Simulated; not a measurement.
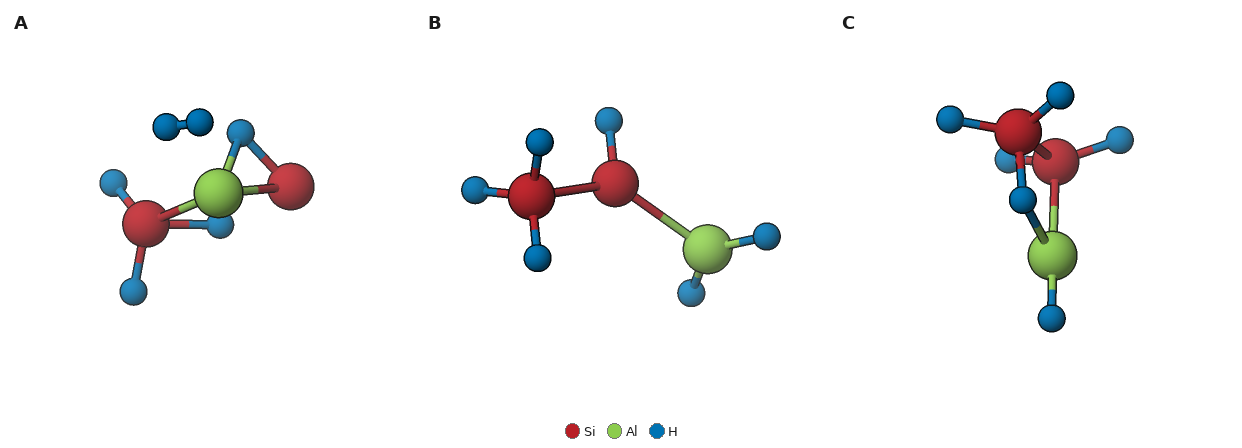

3 stationary structures of one formula. The species has charge +1 and is a spin singlet. Geometries: PBE0-D4/def2-TZVP. Electronic energies: RHF-CCSD(T) (frozen core)/def2-TZVPP, without zero-point energy. No frequency run is at hand to confirm each as a minimum. Each is one conformer, not always the lowest.

Question: Which is lowest in energy, and by how much?

Answer: C is lowest; B lies 0.859 eV above it, A lies 2.357 eV above it.

Run times: 3 timed runs behind this (CCSD(T)/def2-TZVPP; inputs of 9 atoms) took 36 to 49 s of wall time each, on 2 threads of Intel Xeon Platinum 8259CL. The hosts were shared with other jobs. The program was a development build.
